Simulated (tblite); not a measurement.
## PF4 (charge +1): molecular dynamics

- system: PF4, charge +1
- method: GFN2-xTB Langevin dynamics, gas phase (tblite 0.8.0)

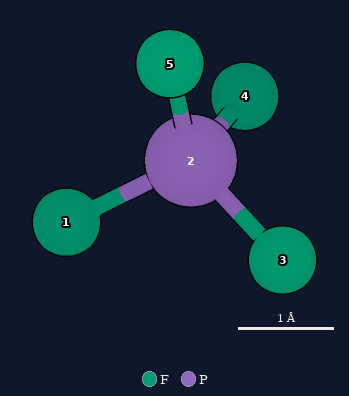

**Figure 1.** The input geometry (ball-and-stick view, seen at a tilt; atoms are numbered from 1 in the order of the input). Bond lengths as drawn: F–P 1.50 Å.

Input:
```
{"job": {"kind": "md", "xc": "GFN2-xTB", "basis": "xTB", "temperature": 600, "steps": 2000, "every": 50}, "charge": 1, "multiplicity": 1}
F     -1.204927    -0.026965    -0.900407
P      0.001813     0.000587    -0.003414
F      1.239715    -0.245879    -0.820859
F      0.100671     1.345106     0.662940
F     -0.128649    -1.069997     1.044555
```

The first line tells a small driver script what to run in tblite; the rest is the geometry in Å.

Machine: 1 CPU thread, shared host.

Launched with:
```bash
OMP_NUM_THREADS=1 python <driver script> task.json out
```

Log:
```
t/fs     T/K      E/eV
    0.0   232.8   -572.92119
   25.0   382.0   -572.66683
   50.0   659.6   -572.71471
   75.0   756.7   -572.61542
  100.0   934.7   -572.72586
  125.0   363.7   -572.70111
  150.0   355.9   -572.69465
  175.0   296.2   -572.67480
  200.0   353.7   -572.72780
  225.0   289.6   -572.78119
  250.0   305.5   -572.78313
  275.0   165.6   -572.70360
  300.0   423.1   -572.87860
  325.0   406.5   -572.75542
  350.0   400.1   -572.79865
  375.0   425.6   -572.78389
  400.0   518.5   -572.67731
  425.0   653.3   -572.73562
  450.0   339.8   -572.66004
  475.0   356.1   -572.66460
  500.0   273.9   -572.64844
  525.0   766.5   -572.79546
  550.0   615.5   -572.74160
  575.0   405.8   -572.64270
  600.0   296.1   -572.63592
  625.0   325.9   -572.67843
  650.0   527.8   -572.77781
  675.0   389.4   -572.73556
  700.0   684.0   -572.77548
  725.0   430.8   -572.74688
  750.0   556.9   -572.75180
  775.0   268.0   -572.73291
  800.0    97.1   -572.66732
  825.0   346.3   -572.70710
  850.0   423.1   -572.77995
  875.0   447.4   -572.76483
  900.0   260.3   -572.67403
  925.0   596.8   -572.76260
  950.0   651.4   -572.70519
  975.0   594.3   -572.73995
 1000.0   437.6   -572.77638
```

Trajectory as extended XYZ (Å, eV, eV/Å), 41 frames, from step=0 to step=40:
```
5
Properties=species:S:1:pos:R:3:forces:R:3 step=0 time_fs=0.0 energy=-572.92119 temperature=232.8
F    -1.2049   -0.0270   -0.9004   -0.0010   0.0008  -0.0013
P     0.0018    0.0006   -0.0034   -0.0035   0.0010  -0.0006
F     1.2397   -0.2459   -0.8209    0.0035  -0.0010  -0.0018
F     0.1007    1.3451    0.6629    0.0000   0.0016   0.0009
F    -0.1286   -1.0700    1.0446    0.0009  -0.0024   0.0028
5
Properties=species:S:1:pos:R:3:forces:R:3 step=1 time_fs=25.0 energy=-572.66683 temperature=382.0
F    -1.2981   -0.0059   -0.8938    2.2151  -0.0534   1.2758
P     0.0212   -0.0327   -0.0031   -2.1810   1.1325  -2.9585
F     1.2616   -0.1601   -0.8343    0.0994  -0.5486  -0.2529
F     0.1970    1.2625    0.6838   -0.0903   1.2384   0.6124
F    -0.1854   -1.0400    1.0300   -0.0432  -1.7689   1.3232
5
Properties=species:S:1:pos:R:3:forces:R:3 step=2 time_fs=50.0 energy=-572.71471 temperature=659.6
F    -1.2896    0.1708   -0.7481    0.6458  -0.0242  -0.3879
P     0.0369   -0.0489   -0.0446   -0.2482   1.9856   0.4355
F     1.2531   -0.2261   -0.9520   -0.8731  -0.3502   0.4581
F     0.3166    1.2162    0.7793   -0.0431  -0.7569  -0.6596
F    -0.3306   -1.0778    0.9740    0.5186  -0.8544   0.1539
5
Properties=species:S:1:pos:R:3:forces:R:3 step=3 time_fs=75.0 energy=-572.61542 temperature=756.7
F    -1.2715    0.2715   -0.7009   -3.1755   1.0863  -1.6106
P    -0.0532    0.0317    0.0128    3.9959  -1.1002   2.6155
F     1.0288   -0.2942   -0.9664    0.2182  -0.3535  -0.5778
F     0.6214    1.1985    0.7594   -1.1933  -0.6965  -0.1561
F    -0.2820   -1.2241    0.8675    0.1548   1.0640  -0.2710
5
Properties=species:S:1:pos:R:3:forces:R:3 step=4 time_fs=100.0 energy=-572.72586 temperature=934.7
F    -1.3183    0.4698   -0.6115    0.4027  -0.3610   1.1026
P    -0.0224   -0.0011    0.0629   -0.6768  -0.4936  -0.8030
F     0.7938   -0.3263   -1.1416    0.6878  -0.3355  -0.3987
F     0.6600    1.1550    0.7356   -0.1749  -0.0570   0.4601
F    -0.0887   -1.2934    0.8952   -0.2388   1.2471  -0.3610
5
Properties=species:S:1:pos:R:3:forces:R:3 step=5 time_fs=125.0 energy=-572.70111 temperature=363.7
F    -1.3591    0.6020   -0.2255    0.5375  -1.1158  -0.5127
P     0.0241   -0.0450   -0.0355   -1.3447   1.3790  -0.8514
F     0.7604   -0.3873   -1.3228   -0.4189   0.1950   0.5987
F     0.6175    1.0841    0.7262    1.2962   0.4775   0.4006
F    -0.0476   -1.2218    0.8605   -0.0702  -0.9357   0.3648
5
Properties=species:S:1:pos:R:3:forces:R:3 step=6 time_fs=150.0 energy=-572.69465 temperature=355.9
F    -1.4317    0.5731   -0.0824    1.3209  -0.6208  -0.7244
P     0.0179    0.0175   -0.0650   -1.3350   0.1617   0.4955
F     0.7264   -0.4569   -1.3270   -0.4952   0.7440   0.2612
F     0.7382    1.0776    0.7194    0.5003   0.0526  -0.2980
F    -0.0513   -1.2186    0.7760    0.0090  -0.3374   0.2657
5
Properties=species:S:1:pos:R:3:forces:R:3 step=7 time_fs=175.0 energy=-572.67480 temperature=296.2
F    -1.3545    0.5397   -0.1258   -2.4287   0.9094  -0.6185
P    -0.0156   -0.0005    0.0100    2.8623  -0.7162   0.7377
F     0.7562   -0.3260   -1.2360   -0.2744   0.0069  -0.4583
F     0.8110    1.1391    0.6199   -0.4472  -0.9518   0.1818
F    -0.1771   -1.3479    0.7056    0.2879   0.7518   0.1572
5
Properties=species:S:1:pos:R:3:forces:R:3 step=8 time_fs=200.0 energy=-572.72780 temperature=353.7
F    -1.3855    0.5011   -0.1993    0.2841  -0.3534  -0.1718
P     0.0129   -0.0369    0.0290    0.1072   0.5585  -1.1319
F     0.7997   -0.2535   -1.2763   -0.8404  -0.2416   0.9186
F     0.7415    1.1580    0.6146   -0.0209  -0.6619   0.5346
F    -0.1663   -1.3412    0.7935    0.4701   0.6983  -0.1494
5
Properties=species:S:1:pos:R:3:forces:R:3 step=9 time_fs=225.0 energy=-572.78119 temperature=289.6
F    -1.4485    0.4709   -0.2735    1.1868  -0.3511  -0.0636
P     0.0043    0.0243   -0.0302   -2.0502  -0.6048  -0.8541
F     0.7583   -0.3366   -1.2690    0.0828   0.2995  -0.5668
F     0.6756    1.0366    0.7794    1.0421   1.7206   0.8395
F     0.0176   -1.2063    0.7921   -0.2615  -1.0643   0.6450
5
Properties=species:S:1:pos:R:3:forces:R:3 step=10 time_fs=250.0 energy=-572.78313 temperature=305.5
F    -1.3922    0.4403   -0.4286    0.6625  -0.6072   0.3814
P     0.0093   -0.0217   -0.0210   -1.0884   1.5869   0.4674
F     0.7204   -0.2994   -1.2985    0.5724  -0.0344  -0.4236
F     0.5520    1.0918    0.8533    0.1752  -0.0185  -0.5948
F     0.1143   -1.1935    0.8881   -0.3217  -0.9268   0.1696
5
Properties=species:S:1:pos:R:3:forces:R:3 step=11 time_fs=275.0 energy=-572.70360 temperature=165.6
F    -1.3343    0.2797   -0.4344   -3.1283   0.3551  -0.4882
P     0.0112   -0.0163   -0.0020    2.7471   0.2063   1.6666
F     0.7186   -0.1991   -1.3205    0.5899  -0.0448   0.2876
F     0.4574    1.1942    0.8471   -0.0510  -1.0437  -0.8664
F     0.1500   -1.2439    0.8914   -0.1577   0.5271  -0.5997
5
Properties=species:S:1:pos:R:3:forces:R:3 step=12 time_fs=300.0 energy=-572.87860 temperature=423.1
F    -1.4270    0.1634   -0.3865   -0.1669  -0.0027   0.0032
P     0.0115    0.0031    0.0100    0.3240  -0.2873  -1.7423
F     0.8293   -0.1533   -1.2895   -0.5738   0.1785   1.2201
F     0.4275    1.2049    0.7834    0.3070   0.4943   0.2685
F     0.1613   -1.2162    0.8570    0.1098  -0.3828   0.2504
5
Properties=species:S:1:pos:R:3:forces:R:3 step=13 time_fs=325.0 energy=-572.75542 temperature=406.5
F    -1.5792    0.0714   -0.1857    1.9310  -0.1578  -0.0557
P    -0.0290   -0.0084   -0.0161   -0.2198  -0.0501  -0.3103
F     0.8491   -0.1242   -1.2698   -1.0557  -0.1044   0.5140
F     0.4666    1.2751    0.6077   -0.3348  -0.2208   0.1498
F     0.3211   -1.2046    0.8551   -0.3207   0.5331  -0.2978
5
Properties=species:S:1:pos:R:3:forces:R:3 step=14 time_fs=350.0 energy=-572.79865 temperature=400.1
F    -1.5135   -0.0483   -0.0943    1.3048  -0.0761  -0.2332
P     0.0284   -0.0249   -0.0124   -2.5407   0.8720   0.8931
F     0.7005   -0.0521   -1.3183    0.5748  -0.4371  -1.4837
F     0.3778    1.3176    0.5557    0.1978   0.1206   0.4528
F     0.3992   -1.1716    0.8580    0.4634  -0.4795   0.3711
5
Properties=species:S:1:pos:R:3:forces:R:3 step=15 time_fs=375.0 energy=-572.78389 temperature=425.6
F    -1.4284   -0.1989   -0.0679   -1.0856   0.2397  -0.0146
P     0.0331    0.0412    0.0145    0.4730  -2.0058  -1.7974
F     0.5364   -0.0741   -1.4468   -0.1454   0.3141   1.5134
F     0.3295    1.3469    0.6361    0.3812   0.9578   0.4209
F     0.5188   -1.1358    0.8358    0.3768   0.4942  -0.1223
5
Properties=species:S:1:pos:R:3:forces:R:3 step=16 time_fs=400.0 energy=-572.67731 temperature=518.5
F    -1.4909   -0.2468   -0.1414    0.0559   0.3487   0.5818
P    -0.0222    0.0508    0.0377    0.7625  -1.2167  -3.0239
F     0.4884   -0.0655   -1.4568   -0.4865   0.6754   2.1528
F     0.3604    1.2944    0.7728   -0.2596   0.5244  -0.0748
F     0.6891   -1.0596    0.7445   -0.0723  -0.3318   0.3641
5
Properties=species:S:1:pos:R:3:forces:R:3 step=17 time_fs=425.0 energy=-572.73562 temperature=653.3
F    -1.5242   -0.1395   -0.1949    0.1769  -0.1278   0.7109
P    -0.0327   -0.0049    0.0238    0.3502   0.1682   1.4272
F     0.4841   -0.0111   -1.3492    0.8193   0.2567  -1.6836
F     0.3534    1.2735    0.7607   -0.4858  -0.5281  -0.4064
F     0.7506   -1.1092    0.7250   -0.8606   0.2310  -0.0481
5
Properties=species:S:1:pos:R:3:forces:R:3 step=18 time_fs=450.0 energy=-572.66004 temperature=339.8
F    -1.4624   -0.0565   -0.0818   -1.4715  -0.5874  -0.2784
P     0.0097   -0.0229   -0.0418    0.5908  -0.0519   4.9185
F     0.5742    0.0579   -1.3594    1.3551   0.1358  -3.1170
F     0.2505    1.2669    0.7559    0.3373  -0.8259  -0.5506
F     0.6321   -1.2252    0.7338   -0.8117   1.3293  -0.9725
5
Properties=species:S:1:pos:R:3:forces:R:3 step=19 time_fs=475.0 energy=-572.66460 temperature=356.1
F    -1.4324   -0.1096   -0.0737   -0.9409  -0.3199  -0.3420
P     0.0478   -0.0140    0.0027    0.3646   0.9961  -2.6344
F     0.6172    0.0520   -1.4923   -0.7324  -0.1641   2.6926
F     0.2356    1.2716    0.7571    0.6524   0.1096  -0.0049
F     0.5121   -1.1852    0.7855    0.6562  -0.6218   0.2888
5
Properties=species:S:1:pos:R:3:forces:R:3 step=20 time_fs=500.0 energy=-572.64844 temperature=273.9
F    -1.4615   -0.2204   -0.1492    0.4955   0.5025   0.2937
P     0.0260    0.0308    0.0612   -0.7058  -1.0596  -4.4108
F     0.6303   -0.0452   -1.4197   -0.7558   0.1874   2.6078
F     0.3246    1.3665    0.6117    0.2400   0.8796   0.6974
F     0.4745   -1.1453    0.8382    0.7260  -0.5099   0.8119
5
Properties=species:S:1:pos:R:3:forces:R:3 step=21 time_fs=525.0 energy=-572.79546 temperature=766.5
F    -1.5233   -0.2279   -0.2685    0.8669   0.1606   0.5723
P    -0.0376   -0.0190    0.0294    0.3096   0.1954  -1.2040
F     0.6815   -0.1628   -1.3027   -0.2808  -0.3864   0.4290
F     0.3660    1.3708    0.4391   -0.5276   0.1934   0.3223
F     0.5474   -0.9433    1.0651   -0.3681  -0.1629  -0.1197
5
Properties=species:S:1:pos:R:3:forces:R:3 step=22 time_fs=550.0 energy=-572.74160 temperature=615.5
F    -1.5295   -0.1187   -0.2732    1.0388  -0.1673   0.2694
P    -0.0180   -0.0411   -0.0356   -0.3271   0.8300   2.1817
F     0.6937   -0.3425   -1.3015    0.3620  -0.3898  -0.6372
F     0.3581    1.3551    0.4319   -0.3662  -0.1351  -0.5898
F     0.5174   -0.8209    1.1818   -0.7076  -0.1379  -1.2241
5
Properties=species:S:1:pos:R:3:forces:R:3 step=23 time_fs=575.0 energy=-572.64270 temperature=405.8
F    -1.4589   -0.0601   -0.2526    0.4855  -0.0606  -0.4150
P     0.0438    0.0416   -0.0710   -0.3908  -1.4112   1.8203
F     0.8024   -0.5830   -1.2516   -0.4645   1.0331   0.6536
F     0.2270    1.4577    0.4624    0.5054  -0.4501  -0.8132
F     0.3686   -0.8766    1.1384   -0.1355   0.8887  -1.2457
5
Properties=species:S:1:pos:R:3:forces:R:3 step=24 time_fs=600.0 energy=-572.63592 temperature=296.1
F    -1.4185   -0.0607   -0.3466   -1.1423  -0.1883   0.1617
P     0.0132    0.0513    0.0287   -0.0098  -2.3516  -1.0623
F     0.7222   -0.6062   -1.1182    0.5196   0.5929  -0.7990
F     0.2186    1.4706    0.3008    0.8077   1.9219   0.4333
F     0.4668   -0.8819    1.0984   -0.1751   0.0251   1.2663
5
Properties=species:S:1:pos:R:3:forces:R:3 step=25 time_fs=625.0 energy=-572.67843 temperature=325.9
F    -1.4904   -0.1301   -0.3616    0.9748  -0.0936   0.8111
P    -0.0175   -0.0118    0.0579    0.6045   0.8946  -1.1128
F     0.7725   -0.5393   -1.1451   -0.4369   0.2373   0.8861
F     0.3006    1.5218    0.1118   -0.3849  -1.9857   0.3799
F     0.4565   -0.8277    1.2816   -0.7574   0.9475  -0.9644
5
Properties=species:S:1:pos:R:3:forces:R:3 step=26 time_fs=650.0 energy=-572.77781 temperature=527.8
F    -1.4456   -0.2368   -0.2120   -1.5233  -0.3636  -0.3865
P    -0.0059   -0.0194   -0.0089    0.1815   1.5918  -1.4846
F     0.8239   -0.5930   -1.0943    0.4120  -0.5148  -0.8261
F     0.2501    1.4499    0.0439    0.0729   0.6600  -0.0538
F     0.3919   -0.5832    1.2579    0.8568  -1.3734   2.7510
5
Properties=species:S:1:pos:R:3:forces:R:3 step=27 time_fs=675.0 energy=-572.73556 temperature=389.4
F    -1.5197   -0.3269   -0.2038    1.8739   0.4157  -0.0567
P    -0.0004   -0.0045   -0.0508   -0.5769   0.0566   0.5722
F     0.8577   -0.7641   -1.0791   -0.8363   0.7875   0.7449
F     0.2494    1.5096   -0.0061   -0.2763  -1.0150  -0.6374
F     0.4236   -0.4063    1.3532   -0.1845  -0.2447  -0.6230
5
Properties=species:S:1:pos:R:3:forces:R:3 step=28 time_fs=700.0 energy=-572.77548 temperature=684.0
F    -1.4624   -0.3082   -0.2055    1.2863   0.4648   0.5703
P     0.0353    0.0234    0.0201   -2.6262   0.4642   0.9377
F     0.7068   -0.8262   -0.9588    1.3480  -1.0152  -1.3490
F     0.2225    1.4901   -0.2979    0.1694  -0.3369   0.2991
F     0.4857   -0.3886    1.4106   -0.1774   0.4232  -0.4581
5
Properties=species:S:1:pos:R:3:forces:R:3 step=29 time_fs=725.0 energy=-572.74688 temperature=430.8
F    -1.4020   -0.3000   -0.1026   -2.1711  -0.2430   0.4250
P     0.0148    0.0352    0.0356    1.8090  -1.1757   0.2547
F     0.6306   -0.9236   -0.9605    0.4885   0.2572   0.2464
F     0.1832    1.4332   -0.4510    0.3521   0.6610   0.1538
F     0.5742   -0.2619    1.4375   -0.4785   0.5004  -1.0800
5
Properties=species:S:1:pos:R:3:forces:R:3 step=30 time_fs=750.0 energy=-572.75180 temperature=556.9
F    -1.5224   -0.3118    0.0613    0.4850  -0.0488   0.0844
P    -0.0387   -0.0251    0.0119    1.8610   1.0867  -0.9773
F     0.7346   -0.9882   -0.9313   -1.0882   0.8857   1.0157
F     0.1965    1.4207   -0.5404   -0.4820  -1.8077   0.6683
F     0.6642   -0.0747    1.3720   -0.7759  -0.1159  -0.7910
5
Properties=species:S:1:pos:R:3:forces:R:3 step=31 time_fs=775.0 energy=-572.73291 temperature=268.0
F    -1.4564   -0.3133    0.2619    0.0843   0.1048  -0.4537
P    -0.0031   -0.0074   -0.0227   -2.2145   0.6886  -0.1656
F     0.6099   -0.9998   -0.8933    0.8309  -1.7568  -1.3813
F     0.2337    1.3215   -0.6308   -0.1618   1.0667  -0.5835
F     0.6273    0.0088    1.2806    1.4611  -0.1033   2.5840
5
Properties=species:S:1:pos:R:3:forces:R:3 step=32 time_fs=800.0 energy=-572.66732 temperature=97.1
F    -1.4491   -0.3294    0.3367    1.2596   0.6834  -0.5446
P     0.0155    0.0361   -0.0020   -0.1334  -1.1965   0.0193
F     0.5120   -1.0818   -0.9739   -0.3941   1.3362   1.3377
F     0.2166    1.3560   -0.7726   -0.2995  -1.0341   0.9538
F     0.7046    0.0011    1.3937   -0.4327   0.2111  -1.7662
5
Properties=species:S:1:pos:R:3:forces:R:3 step=33 time_fs=825.0 energy=-572.70710 temperature=346.3
F    -1.3874   -0.2799    0.3698   -2.3300  -0.2276   0.6580
P    -0.0062    0.0300    0.0345    1.5507  -2.2355  -1.0105
F     0.4616   -1.0525   -0.9189    0.1057  -0.2045   0.5010
F     0.1433    1.2098   -0.8007    0.0587   2.5321  -0.9498
F     0.8019    0.0784    1.2743    0.6149   0.1355   0.8013
5
Properties=species:S:1:pos:R:3:forces:R:3 step=34 time_fs=850.0 energy=-572.77995 temperature=423.1
F    -1.4643   -0.2694    0.3841    0.0120   0.2376   0.1688
P    -0.0340   -0.0042    0.0113    1.9575   1.1651  -0.1173
F     0.4024   -1.1430   -0.8867   -0.0957   0.3122   0.2807
F     0.1866    1.3313   -0.7546   -0.5772  -1.4379   0.7845
F     0.9400    0.0927    1.2193   -1.2964  -0.2770  -1.1167
5
Properties=species:S:1:pos:R:3:forces:R:3 step=35 time_fs=875.0 energy=-572.76483 temperature=447.4
F    -1.4337   -0.1942    0.3665    0.1361   0.0885  -0.1066
P    -0.0006    0.0029   -0.0603    0.7302   0.6731   1.8566
F     0.3786   -1.2034   -0.8753    0.0665   0.3575  -0.4642
F     0.1437    1.4312   -0.5939   -0.0565  -1.1151  -0.1987
F     0.9215   -0.0333    1.1816   -0.8763  -0.0040  -1.0871
5
Properties=species:S:1:pos:R:3:forces:R:3 step=36 time_fs=900.0 energy=-572.67403 temperature=260.3
F    -1.4074   -0.0514    0.3696   -0.1030  -0.3324  -0.1648
P     0.0382    0.0164   -0.0595   -1.8936  -1.2252  -0.1709
F     0.3570   -1.1690   -0.9460   -0.0745   0.6425  -0.4426
F     0.1548    1.4279   -0.4816    0.6950   0.9937  -0.9473
F     0.8417   -0.2295    1.1358    1.3761  -0.0787   1.7256
5
Properties=species:S:1:pos:R:3:forces:R:3 step=37 time_fs=925.0 energy=-572.76260 temperature=596.8
F    -1.4693    0.0860    0.3713    0.8908  -0.3526  -0.2056
P     0.0140   -0.0214    0.0166   -0.5893   1.2169  -2.1974
F     0.2880   -1.0729   -1.0922   -0.3737   1.0576   1.2615
F     0.3718    1.3916   -0.5644   -0.2009  -1.8879   0.8530
F     0.7953   -0.3658    1.2395    0.2732  -0.0341   0.2885
5
Properties=species:S:1:pos:R:3:forces:R:3 step=38 time_fs=950.0 energy=-572.70519 temperature=651.4
F    -1.4304    0.2523    0.3615   -1.0087  -0.0037   0.2084
P    -0.0174   -0.0476    0.0351    0.2572   0.4436  -2.4170
F     0.1104   -0.9184   -1.2031   -0.2908  -0.5911   0.7715
F     0.6585    1.1689   -0.4941    0.2719   1.1084   0.0748
F     0.6983   -0.4210    1.2589    0.7703  -0.9571   1.3623
5
Properties=species:S:1:pos:R:3:forces:R:3 step=39 time_fs=975.0 energy=-572.73995 temperature=594.3
F    -1.5108    0.2812    0.3516    1.8069   0.0417  -0.5707
P    -0.0182    0.0188   -0.0205   -0.5153  -0.4929   0.8313
F     0.0035   -0.8790   -1.2496   -0.0410   0.3262   0.6633
F     0.9128    1.1793   -0.3034   -0.6957   0.0894  -0.1122
F     0.6325   -0.6078    1.2155   -0.5550   0.0356  -0.8118
5
Properties=species:S:1:pos:R:3:forces:R:3 step=40 time_fs=1000.0 energy=-572.77638 temperature=437.6
F    -1.4368    0.3050    0.2434   -0.2249   0.6792   0.3881
P     0.0126    0.0236   -0.0157   -0.1865   0.0254   0.9197
F    -0.0832   -0.7474   -1.2725    0.5468  -0.6964  -1.1476
F     0.9647    1.1785   -0.1029   -0.1847   0.4381  -0.3199
F     0.5430   -0.7700    1.1385    0.0494  -0.4463   0.1597
```

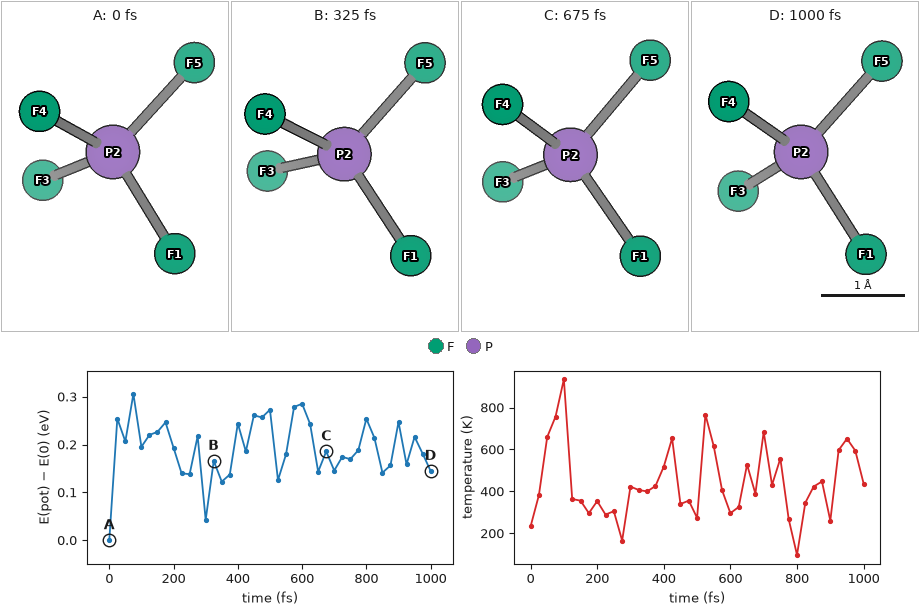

**Figure 2.** Frames of the molecular dynamics (ball-and-stick, seen at an oblique angle) above the curves, on which the letters mark them. The trajectory kept here has 41 frames over 1000 fs. The temperature starts at 233 K, ranges from 97 to 935 K and averages 447 K over the second half. The potential energy ends 0.145 eV above its first value. After an unweighted best fit of the last frame on the first, the root-mean-square displacement is 0.10 Å.

Key numbers:

| quantity | value |
| --- | --- |
| outcome | finished |
| mean temperature over the second half | 447 K |
| trajectory | 41 frames kept, 1000 fs |
| wall time | 15 s |
| peak memory | 0.18 GiB |
